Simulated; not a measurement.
**What other settings do to the phonons of Zn2As2Pb (built on the sites of a database entry of CaCd2As2)**

Wanted: the effect of changed and faulty phonon settings on Zn2As2Pb (built on the sites of a database entry of CaCd2As2).

Method: DFT r2SCAN, scalar-relativistic, plane waves, PAW.

The structure was built from a prototype and need not be the compound's stable phase.

**1. The starting structure**

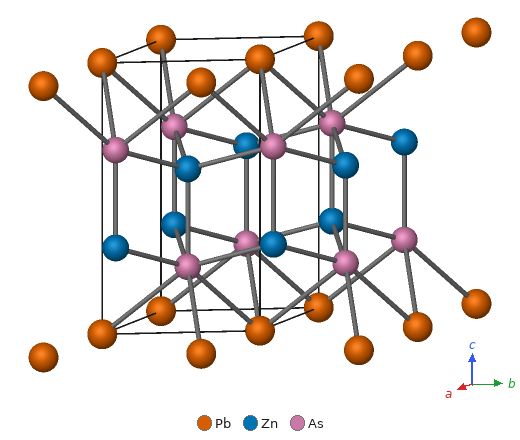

The cell as given, slightly off an axis (lead orange, zinc blue, arsenic pink). 2×2×1 cells are drawn. Bonds to atoms that aren't drawn are left out. Some periodic images of atoms are drawn too.

**2. Linear response at the zone centre**

The cell comes from relaxations at this level that are not shown. The zone centre is the only wavevector solved here; it holds the modes that light can see, as far as symmetry allows. No field response is asked, since the mesh shows no gap.

Input file input.yaml:

```yaml
crystal:
  lattice:
    - [4.2018770291, 0.0, 0.0]
    - [-2.1009385146, 3.6389322508, 0.0]
    - [0.0, 0.0, 7.2414025437]
  atoms:
    - { symbol: Pb, position: [0.0, 0.0, 0.0] }
    - { symbol: Zn, position: [0.3333333333, 0.6666666667, 0.6291360433] }
    - { symbol: Zn, position: [0.6666666667, 0.3333333333, 0.3708639567] }
    - { symbol: As, position: [0.3333333333, 0.6666666667, 0.2686316575] }
    - { symbol: As, position: [0.6666666667, 0.3333333333, 0.7313683425] }
kpoints:
  mp_grid: { grid: [12, 12, 6] }
hamiltonian:
  xc: r2scan
scf:
  occupations: { method: methfessel_paxton, width: 0.2 }
output:
  eigenvalues: true
phonons:
  method: dfpt
```

Launch:

```console
$ dft run input.yaml --threads 8 --pin off --max-ram 14336MiB --backend cpu --events-out ev --progress --plain --runs-dir out
```

Numbers of over 12 decimals in the logs are rounded to 6 here.

The program printed:

```text
Engine: dft, aarch64-unknown-linux-gnu
Pseudopotentials: kind: paw
Pseudopotential: Pb, paw, valence charge 14, recommended cutoff 500 eV (meta_gga), Pb.paw
Pseudopotential: Zn, paw, valence charge 12, recommended cutoff 500 eV (meta_gga), Zn.paw
Pseudopotential: As, paw, valence charge 15, recommended cutoff 500 eV (meta_gga), As.paw
Functional definition: r2SCAN
  parameter k0 = 0.174
  parameter k1 = 0.065
  parameter a1 = 4.9479
  exchange = r2scan_x(k0 = k0, k1 = k1, a1 = a1)
  correlation = r2scan_c
Crystal: 5 atoms, lattice volume = 110.724 Å³
Basis set: ecut = 500 eV, 2853 PW (Γ), exchange–correlation on 160×160×270 points (125 copies of the dense FFT grid, shifted against one another)
Bands: 41, of which v1, the nominal top of the filled ones, is band 34 counted from 1 (33 counted from 0)
Symmetry: 12 space group operations
k-points: 242 of 864 (irreducible under 2 space group operations, time reversal used)
Non-local potential: Pb, projectors of the file, l = 0: 2, l = 1: 2, l = 2: 2, l = 3: 2
Non-local potential: Zn, projectors of the file, l = 0: 2, l = 1: 2, l = 2: 3, l = 3: 1
Non-local potential: As, projectors of the file, l = 0: 2, l = 1: 2, l = 2: 3, l = 3: 1
PAW form: soft (Blöchl's): semilocal exchange-correlation on the pseudo side does not see the compensation charge
PAW frozen core: Pb, regenerated for the run's functional (the file was generated under x = pbe(κ = 0.804, μ = 0.219515), c = pbe(β = 0.066725))
PAW frozen core: Zn, regenerated for the run's functional (the file was generated under x = pbe(κ = 0.804, μ = 0.219515), c = pbe(β = 0.066725))
PAW frozen core: As, regenerated for the run's functional (the file was generated under x = pbe(κ = 0.804, μ = 0.219515), c = pbe(β = 0.066725))
PAW one-centre angular grid: Pb, 590 points (default); XC on 160 Gauss nodes
PAW one-centre angular grid: Zn, 590 points (default); XC on 261 of its mesh's 2673 points in the sphere
PAW one-centre angular grid: As, 590 points (default); XC on 160 Gauss nodes
Initial density: superposition of atomic densities (neutral atoms: chi_scale 0, normalization atom), corrected by the library's trained network
Initial wavefunctions: pseudopotential atomic-orbital guess
Functional: x = r2scan, c = r2scan; τ floored in thin density (d = 2e-4 eV/Å³)
SCF iter   1: F=—  HF=-28302.367838 eV  |F-HF|=—  |Δ(HF+E_count)|=         —  Δρ=1.38e-2  dr2=1.18e-1  dr2_τ=7.65e-3  ethr=1.77e-3  ⟨swp⟩=6.8  Hψ=41313  notcnv=0
preconditioner: auto → Kerker (q_TF=auto, 2.515 Å⁻¹)  [metal: Δε(μ)=0.108 eV  Ē_g=12.759 eV  σ=0.200 eV  W_gap=0.40  n_scr=34 (ndim 8)  ℏωp=24.4 eV  f_vac=0.028  D(μ)=0.25/eV (n_scr^D=0)]
SCF iter   2: F=—  HF=-28302.360858 eV  |F-HF|=—  |Δ(HF+E_count)|=   6.98e-3  S|Δr|=    0.00e0  Δρ=3.20e-3  dr2=1.54e-2  dr2_τ=5.15e-4  ethr=1.74e-4  ⟨swp⟩=2.6  Hψ=19959  notcnv=0  defer=338
SCF iter   3: F=—  HF=-28302.358351 eV  |F-HF|=—  |Δ(HF+E_count)|=   2.51e-3  S|Δr|=    0.00e0  Δρ=3.42e-3  dr2=1.13e-2  dr2_τ=4.98e-5  ethr=2.27e-5  ⟨swp⟩=2.0  Hψ=12512  notcnv=0  defer=338
SCF iter   4: F=—  HF=-28302.356586 eV  |F-HF|=—  |Δ(HF+E_count)|=   1.76e-3  S|Δr|=    0.00e0  Δρ=7.96e-4  dr2=9.97e-4  dr2_τ=1.14e-5  ethr=1.66e-5  ⟨swp⟩=2.0  Hψ=13357  notcnv=0  defer=338
SCF iter   5: F=—  HF=-28302.356645 eV  |F-HF|=—  |Δ(HF+E_count)|=   5.92e-5  S|Δr|=    0.00e0  Δρ=4.08e-4  dr2=2.24e-4  dr2_τ=2.69e-6  ethr=1.47e-6  ⟨swp⟩=2.0  Hψ=17716  notcnv=0  defer=338
SCF iter   6: F=—  HF=-28302.356690 eV  |F-HF|=—  |Δ(HF+E_count)|=   4.52e-5  S|Δr|=    0.00e0  Δρ=1.25e-4  dr2=3.58e-5  dr2_τ=3.49e-7  ethr=3.29e-7  ⟨swp⟩=2.0  Hψ=17721  notcnv=0  defer=338
SCF iter   7: F=—  HF=-28302.356691 eV  |F-HF|=—  |Δ(HF+E_count)|=   8.69e-7  S|Δr|=    0.00e0  Δρ=4.98e-5  dr2=4.05e-6  dr2_τ=3.05e-8  ethr=5.26e-8  ⟨swp⟩=2.0  Hψ=14091  notcnv=0  defer=338
SCF iter   8: F=—  HF=-28302.356692 eV  |F-HF|=—  |Δ(HF+E_count)|=   8.60e-7  S|Δr|=    0.00e0  Δρ=1.81e-5  dr2=6.25e-7  dr2_τ=4.39e-9  ethr=5.96e-9  ⟨swp⟩=2.0  Hψ=13548  notcnv=0  defer=338
SCF iter   9: F=—  HF=-28302.356692 eV  |F-HF|=—  |Δ(HF+E_count)|=   2.13e-7  S|Δr|=    0.00e0  Δρ=4.02e-6  dr2=1.91e-8  dr2_τ=2.46e-10  ethr=9.19e-10  ⟨swp⟩=2.0  Hψ=14063  notcnv=0  defer=338
SCF iter  10: F=—  HF=-28302.356692 eV  |F-HF|=—  |Δ(HF+E_count)|=   1.44e-8  S|Δr|=    0.00e0  Δρ=1.19e-6  dr2=1.64e-9  dr2_τ=2.53e-11  ethr=2.81e-11  ⟨swp⟩=2.0  Hψ=15305  notcnv=0  defer=338
SCF iter  11: F=—  HF=-28302.356692 eV  |F-HF|=—  |Δ(HF+E_count)|=   1.34e-9  S|Δr|=    0.00e0  Δρ=2.53e-7  dr2=9.63e-11  dr2_τ=1.84e-12  ethr=2.42e-12  ⟨swp⟩=2.0  Hψ=14097  notcnv=0  defer=338
SCF iter  12: F=—  HF=-28302.356692 eV  |F-HF|=—  |Δ(HF+E_count)|=  4.73e-11  S|Δr|=    0.00e0  Δρ=1.13e-7  dr2=1.48e-11  dr2_τ=1.22e-13  ethr=1.00e-12  ⟨swp⟩=2.0  Hψ=13645  notcnv=0  defer=338
SCF iter  13: F=—  HF=-28302.356692 eV  |F-HF|=—  |Δ(HF+E_count)|=  7.28e-12  S|Δr|=    0.00e0  Δρ=1.04e-7  dr2=7.41e-12  dr2_τ=7.28e-14  ethr=1.00e-12  ⟨swp⟩=11.3  Hψ=55034  notcnv=0
SCF iter  14: F=-28302.356692 eV  HF=-28302.356692 eV  |F-HF|=0.00e0  |Δ(HF+E_count)|=    0.00e0  S|Δr|=    0.00e0  Δρ=3.68e-8  dr2=1.38e-12  dr2_τ=7.70e-15  ethr=1.00e-12  ⟨swp⟩=5.0  Hψ=39320  notcnv=0
SCF 1 converged in 14 iterations: F = -28302.356692 eV  dr2 = 1.38e-12
  greatest PAW one-centre occupation: 0.999 electrons in one spin orbital (limit 2), on the As atom at site 4 (counted from 0), in its partial waves of l = 2
DFPT response loops at Γ: preconditioner auto → Kerker (q_TF=auto, 2.515 Å⁻¹) (partly filled bands, converged f_vac=0.029); β = 1.00, the filter's whole step (`scf.mixing.beta` (0.50) is not read by the response loops under this deck's `scf.mixing.preconditioner`; to damp them name `kerker` or `kerker_dos`, under which they read `scf.mixing.beta`, and type it under 1.00, their step now; both keys bind the ground state too); Broyden in place of MSR1
SCF converged after 14 iterations
Stability not checked: this state was not tested for a lower state beside it, because cold or Methfessel-Paxton smearing, or corrected tetrahedra, fill the levels in a way that the test cannot read (fill_not_monotonic; see scf.lower_state_search)
Free energy (F): -28302.356692 eV
Harris-Foulkes:  -28302.356692 eV  (|F-HF|=0.00e0)
Internal energy: -28302.357781 eV  (E = F + TS)
E sigma→0 (E₀):  -28302.356965 eV
Entropy (-TS):   0.001089 eV (0.218 meV/atom)
Fermi energy:    9.930887 eV
Step filling:    the computed levels leave a gap of 0.0000 eV = 0.0 smearing widths at the electron count; against every level under it full and every level over it empty, smearing changes F+E_penalty+E_count by +0.194 meV and its σ→0 estimate by -0.078 meV
--- Per-component energies (eV) ---
  E_band       = -491.382576
  E_kinetic    = 754.590962
  E_local      = -8209.244638  (includes V_loc(G=0)·N_el)
  E_nonlocal   = 244.984697
  E_hartree    = 3916.794399
  E_xc         = -605.189393
  E_vxc        = -421.505434  (∫ρ·V_xc dr)
  E_paw        = -17826.156030  (= ΣΔE_a)
  E_vpaw       = -718.946274  (= ΣTr[D̂ρ^β])
  E_aug_tail   = -0.000080  (compensation charges beyond the density's cutoff)
  E_vtau       = 25.149334  (kinetic-family band-sum trace: ∫τ·v_τ [+ j·A + Jᵃ·Aᵃ] dr)
  E_ewald      = -6575.823148
  E_core_change = -2.314551  (= ΣΔE_core)
  E_smearing   = 0.001089  (= −TS)
  E_closure    = -0.000000  (closes the sum)
  Σ components = -28302.356692   (vs F -28302.356692, Δ=0.00e0)
--- Band table (eV; the first three rows and the last of 242) ---
  k-point 0: bands = [... 30 lower, 8.5358, 8.5358, 9.0942, 9.0942, 10.1633, 12.1978, 12.1978, 12.6645, ... 3 higher]
  k-point 1: bands = [... 30 lower, 8.5058, 9.0125, 9.1641, 9.1641, 10.2105, 12.0596, 12.0596, 12.0785, ... 3 higher]
  k-point 2: bands = [... 30 lower, 8.4585, 9.2992, 9.2992, 9.7749, 10.3182, 11.2809, 11.8016, 11.8016, ... 3 higher]
  k-point 241: bands = [... 30 lower, 5.6142, 7.3193, 7.3202, 8.8860, 10.6019, 10.9279, 12.0830, 14.1270, ... 3 higher]
--- Phonons (Γ-DFPT): 6 representative perturbations + reference, on 242 of 864 k-points (Σ response iterations 55) ---
  k mesh reduced under 2 symmetry operations, with k and −k counted as one. Each operation leaves every solved perturbation unchanged. A smaller set is not considered because the functional reads the kinetic-energy density
  ASR residual: 3.220e-4 → 0.000e0 eV/Å²; symmetrization residual: 1.151e-4 eV/Å²
  ASR residual per site (eV/Å²): 3.22e-4 1.16e-4 1.16e-4 2.61e-4 2.61e-4
  Γ frequencies (cm⁻¹): 0.00 0.00 0.00 40.84 40.84 65.76 65.76 80.80 106.15 149.01 164.43 164.43 173.41 186.68 186.68
  non-analytic LO–TO correction: not included (Born effective charges unavailable; polar crystals: no LO–TO splitting at Γ)
```

Elapsed: 9.6 min, on 8 threads of Arm Neoverse V1, shared host; peak memory 5.6 GiB; 75 min of CPU time.

In the SCF lines HF is the Harris–Foulkes energy and dr2 the Hartree energy of the density residual, in eV; the loop may stop once dr2 is under the threshold and the program's other checks hold. Hψ counts applications of the Hamiltonian.

Numbers from this step:

```
volume per atom                                         : 22.14 Å³
gap on the k-mesh                                       : 0 eV
sum-rule residual before enforcement                    : 3.22e-4 eV/Å²
point group                                             : -3m
highest optical mode at the zone centre (no LO-TO term) : 186.7 cm⁻¹
lowest optical zone-centre mode                         : 40.84 cm⁻¹
```

Patterns of degenerate modes are one choice out of their space. Modes at Γ, with each element's share of the kinetic energy:

```
mode  frequency (cm⁻¹)  symmetry  Pb %  Zn %  As %
   1               0.0  acoustic    42    27    31
   2               0.0  acoustic    42    27    31
   3               0.0  acoustic    42    27    31
   4              40.8        Eu    57    15    28
   5              40.8        Eu    57    15    28
   6              65.8        Eg     0    50    50
   7              65.8        Eg     0    50    50
   8              80.8       A2u    45     0    54
   9             106.2       A1g     0    88    12
  10             149.0       A2u    12    73    15
  11             164.4        Eu     0    58    41
  12             164.4        Eu     0    58    41
  13             173.4       A1g     0    12    88
  14             186.7        Eg     0    50    50
  15             186.7        Eg     0    50    50
```

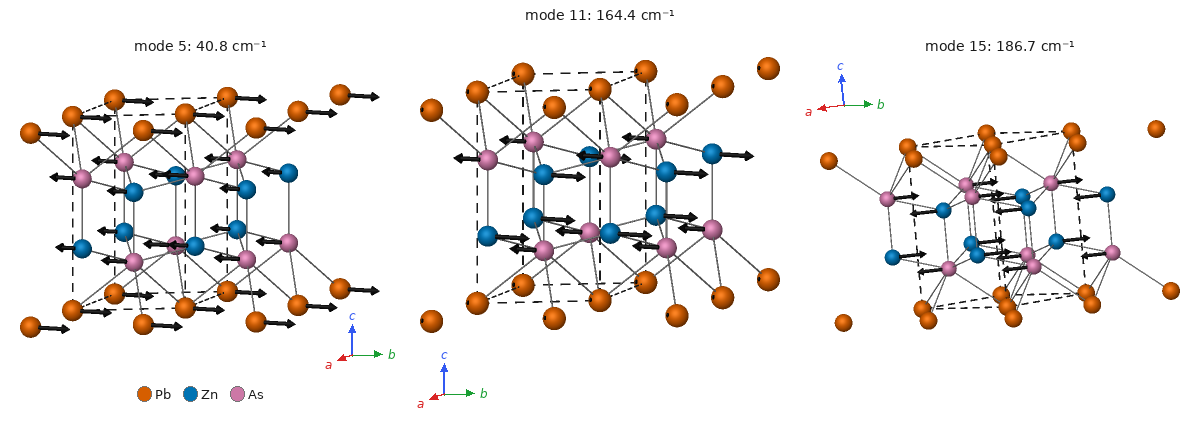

Displacement patterns of modes 5, 11 and 15 at Γ; arrows are exaggerated. Bonds to atoms that aren't drawn are left out. 2×2×1 cells are drawn. Some periodic images of atoms are drawn too.

Before it was imposed, the acoustic sum rule was missed by 3.2e-4 eV/Å². Small misses are needed for a sound result but don't prove that mesh and cutoff are converged. The lowest optical mode is real, 40.8 cm⁻¹.

**3. Test: field response on**

The change under test: field response on. The response to a static field needs a gap. Against the base run the input also has a cap on SCF iterations.

input.yaml: that of step 2 with these lines changed.

```diff
@@ -17,2 +17,3 @@
   occupations: { method: methfessel_paxton, width: 0.2 }
+  max_iter: 80
 output:
@@ -21 +22,3 @@
   method: dfpt
+  dielectric: true
+  rigid_motions: translations
```

The program printed:

```text
Engine: dft, aarch64-unknown-linux-gnu
Pseudopotentials: kind: paw
Pseudopotential: Pb, paw, valence charge 14, recommended cutoff 500 eV (meta_gga), Pb.paw
Pseudopotential: Zn, paw, valence charge 12, recommended cutoff 500 eV (meta_gga), Zn.paw
Pseudopotential: As, paw, valence charge 15, recommended cutoff 500 eV (meta_gga), As.paw
Functional definition: r2SCAN
  parameter k0 = 0.174
  parameter k1 = 0.065
  parameter a1 = 4.9479
  exchange = r2scan_x(k0 = k0, k1 = k1, a1 = a1)
  correlation = r2scan_c
Crystal: 5 atoms, lattice volume = 110.724 Å³
Basis set: ecut = 500 eV, 2853 PW (Γ), exchange–correlation on 160×160×270 points (125 copies of the dense FFT grid, shifted against one another)
Bands: 41, of which v1, the nominal top of the filled ones, is band 34 counted from 1 (33 counted from 0)
Symmetry: 12 space group operations
k-points: 242 of 864 (irreducible under 2 space group operations, time reversal used)
Non-local potential: Pb, projectors of the file, l = 0: 2, l = 1: 2, l = 2: 2, l = 3: 2
Non-local potential: Zn, projectors of the file, l = 0: 2, l = 1: 2, l = 2: 3, l = 3: 1
Non-local potential: As, projectors of the file, l = 0: 2, l = 1: 2, l = 2: 3, l = 3: 1
PAW form: soft (Blöchl's): semilocal exchange-correlation on the pseudo side does not see the compensation charge
PAW frozen core: Pb, regenerated for the run's functional (the file was generated under x = pbe(κ = 0.804, μ = 0.219515), c = pbe(β = 0.066725))
PAW frozen core: Zn, regenerated for the run's functional (the file was generated under x = pbe(κ = 0.804, μ = 0.219515), c = pbe(β = 0.066725))
PAW frozen core: As, regenerated for the run's functional (the file was generated under x = pbe(κ = 0.804, μ = 0.219515), c = pbe(β = 0.066725))
PAW one-centre angular grid: Pb, 590 points (default); XC on 160 Gauss nodes
PAW one-centre angular grid: Zn, 590 points (default); XC on 261 of its mesh's 2673 points in the sphere
PAW one-centre angular grid: As, 590 points (default); XC on 160 Gauss nodes
Initial density: superposition of atomic densities (neutral atoms: chi_scale 0, normalization atom), corrected by the library's trained network
Initial wavefunctions: pseudopotential atomic-orbital guess
Functional: x = r2scan, c = r2scan; τ floored in thin density (d = 2e-4 eV/Å³)
SCF iter   1: F=—  HF=-28302.367838 eV  |F-HF|=—  |Δ(HF+E_count)|=         —  Δρ=1.38e-2  dr2=1.18e-1  dr2_τ=7.65e-3  ethr=1.77e-3  ⟨swp⟩=6.8  Hψ=41313  notcnv=0
preconditioner: auto → Kerker (q_TF=auto, 2.515 Å⁻¹)  [metal: Δε(μ)=0.108 eV  Ē_g=12.759 eV  σ=0.200 eV  W_gap=0.40  n_scr=34 (ndim 8)  ℏωp=24.4 eV  f_vac=0.028  D(μ)=0.25/eV (n_scr^D=0)]
[...]
SCF iter   6: F=—  HF=-28302.356690 eV  |F-HF|=—  |Δ(HF+E_count)|=   4.52e-5  S|Δr|=    0.00e0  Δρ=1.25e-4  dr2=3.58e-5  dr2_τ=3.49e-7  ethr=3.29e-7  ⟨swp⟩=2.0  Hψ=17721  notcnv=0  defer=338
SCF iter   7: F=—  HF=-28302.356691 eV  |F-HF|=—  |Δ(HF+E_count)|=   8.69e-7  S|Δr|=    0.00e0  Δρ=4.98e-5  dr2=4.05e-6  dr2_τ=3.05e-8  ethr=5.26e-8  ⟨swp⟩=2.0  Hψ=14091  notcnv=0  defer=338
SCF iter   8: F=—  HF=-28302.356692 eV  |F-HF|=—  |Δ(HF+E_count)|=   8.60e-7  S|Δr|=    0.00e0  Δρ=1.81e-5  dr2=6.25e-7  dr2_τ=4.39e-9  ethr=5.96e-9  ⟨swp⟩=2.0  Hψ=13548  notcnv=0  defer=338
SCF iter   9: F=—  HF=-28302.356692 eV  |F-HF|=—  |Δ(HF+E_count)|=   2.13e-7  S|Δr|=    0.00e0  Δρ=4.02e-6  dr2=1.91e-8  dr2_τ=2.46e-10  ethr=9.19e-10  ⟨swp⟩=2.0  Hψ=14063  notcnv=0  defer=338
SCF iter  10: F=—  HF=-28302.356692 eV  |F-HF|=—  |Δ(HF+E_count)|=   1.44e-8  S|Δr|=    0.00e0  Δρ=1.19e-6  dr2=1.64e-9  dr2_τ=2.53e-11  ethr=2.81e-11  ⟨swp⟩=2.0  Hψ=15305  notcnv=0  defer=338
SCF iter  11: F=-28302.356692 eV  HF=-28302.356692 eV  |F-HF|=0.00e0  |Δ(HF+E_count)|=   1.35e-9  S|Δr|=    0.00e0  Δρ=2.52e-7  dr2=9.55e-11  dr2_τ=1.75e-12  ethr=1.00e-12  ⟨swp⟩=10.3  Hψ=68062  notcnv=0
SCF 1 converged in 11 iterations: F = -28302.356692 eV  dr2 = 9.55e-11
[...]
Step failed. What follows is not a result of the run: it is the report of the last solve that finished, which converged after 11 SCF iterations.
Free energy (F): -28302.356692 eV
Harris-Foulkes:  -28302.356692 eV  (|F-HF|=0.00e0)
Internal energy: -28302.357781 eV  (E = F + TS)
E sigma→0 (E₀):  -28302.356965 eV
Entropy (-TS):   0.001089 eV (0.218 meV/atom)
Fermi energy:    9.930888 eV
--- Per-component energies (eV) ---
  E_band       = -491.382688
  E_kinetic    = 754.590988
  E_local      = -8209.244555  (includes V_loc(G=0)·N_el)
  E_nonlocal   = 244.984586
  E_hartree    = 3916.794350
  E_xc         = -605.189412
  E_vxc        = -421.505461  (∫ρ·V_xc dr)
  E_paw        = -17826.155960  (= ΣΔE_a)
  E_vpaw       = -718.946069  (= ΣTr[D̂ρ^β])
  E_aug_tail   = -0.000080  (compensation charges beyond the density's cutoff)
  E_vtau       = 25.149335  (kinetic-family band-sum trace: ∫τ·v_τ [+ j·A + Jᵃ·Aᵃ] dr)
  E_ewald      = -6575.823148
  E_core_change = -2.314551  (= ΣΔE_core)
  E_smearing   = 0.001089  (= −TS)
  E_closure    = -0.000000  (closes the sum)
  Σ components = -28302.356692   (vs F -28302.356692, Δ=0.00e0)
--- Band table (eV; the first three rows and the last of 242) ---
  k-point 0: bands = [... 30 lower, 8.5358, 8.5358, 9.0942, 9.0942, 10.1633, 12.1978, 12.1978, 12.6645, ... 3 higher]
  k-point 1: bands = [... 30 lower, 8.5058, 9.0125, 9.1641, 9.1641, 10.2105, 12.0596, 12.0596, 12.0785, ... 3 higher]
  k-point 2: bands = [... 30 lower, 8.4585, 9.2992, 9.2992, 9.7749, 10.3182, 11.2809, 11.8016, 11.8016, ... 3 higher]
  k-point 241: bands = [... 30 lower, 5.6142, 7.3193, 7.3202, 8.8860, 10.6019, 10.9279, 12.0830, 14.1270, ... 3 higher]
End of that report.
Error: Γ-DFPT ε∞ and Z* are undefined for a ground state with partly filled bands, as here, since free carriers in a crystal screen a static homogeneous field. In a gapped crystal the cause is smearing tails, as with the default Fermi–Dirac width of 0.1 eV at gaps under some 2 eV. If the crystal has a gap, set `scf.occupations.method: fixed`, or, in a phonon run without `phonons.dynamical_quadrupoles`, leave `phonons [...]
```

Run time: 27 s. Hardware: 8 threads; peak memory 1.6 GiB.

The run ended with an error after its SCF cycle had converged; no result of it is taken.

The fault put into the input: a field response asked of a metal.

(Part 1 of 2 ends here.)

[Logs are printed without paths, hosts, clocks, repeated set-up lines and the standing remarks that a program may print on its own settings, such as how far it seeks lower states.]

[Hosts, paths, dates, database ids (printed as entryN), source tags and the programs' standing remarks are cut or masked in the printed files.]
